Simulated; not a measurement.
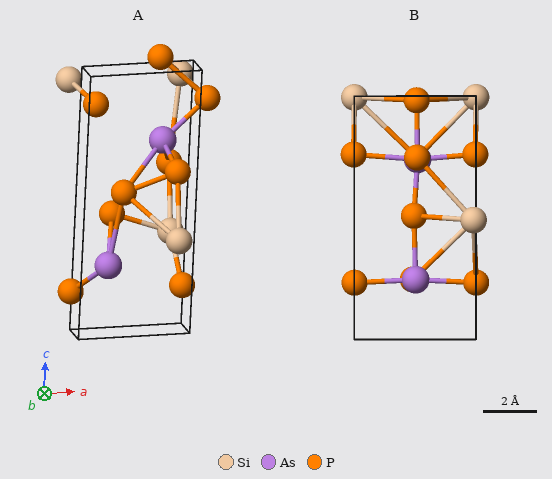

Two geometries of solid SiAsP3 (built on the KZnF3-221 type type), drawn at one scale. One is the start of a relaxation, the other its converged end. Style: ball-and-stick. Shown: the cell of the calculation, along the b axis.

Method: DFT, PBEsol, plane waves, PAW. Set-up: plane-wave cutoff 420 eV; k-point mesh 4 × 4 × 2; occupations fermi dirac; smearing width 0.05 eV; no spin polarisation; cell and atoms relaxed; force threshold 0.01 eV/Å; at most 120 steps.

### Which of the two is the end point?

Structure A is the relaxed one. Case: shaken. A P atom moves most relative to the cell: 2.03 Å along [−1 −1 1]. By element the largest moves are P 2.03 Å, Si 1.53 Å, As 0.99 Å. The volume changes by −8.2 %, with a 4.652 → 4.285 Å (−7.9 %), b 4.602 → 4.393 Å (−4.5 %), c 9.310 → 10.112 Å (+8.6 %), α 88.4° → 79.4°, β 90.0° → 84.7°, γ 91.2° → 99.7°. Some distances before and after: P–P 5.428 → 2.264 Å, P–Si 3.239 → 5.456 Å, P–Si 3.322 → 5.004 Å, As–Si 3.994 → 2.426 Å. Near contacts open, among them: As–P (2.26 → 3.17 Å), As–P (2.32 → 3.15 Å), As–P (2.35 → 3.09 Å). Among the angles between lasting bonds that change: P–As–P 176.5° → 126.1°, As–P–As 176.5° → 126.1°, P–As–P 92.9° → 126.5°. The space group stays P1 (No. 1). The energy falls by 884 meV per atom in 42 accepted moves (45 points after the start). Largest force component: 1.9 eV/Å at the start, 0.0098 eV/Å at the end. The pressure goes from 0.27 to 0.00 GPa. The line search rejected the trial step at point 29 of the run, counted from 0. At 2 points the geometry stayed and the basis and grid were re-selected for the new cell (energy shift of 0.9 meV per atom at most each time).

Cost: the PBEsol relaxation behind this (10 atoms in its input) needed 6.1 min of wall time on 2 threads of Arm Neoverse V1, with a peak memory of 0.48 GiB. Launch command: `dft run input.yaml --threads 2 --pin off --max-ram 2211MiB --backend cpu --events-out ev --progress --plain --runs-dir out`. The host was shared, so the time is rough. The program was a development build.
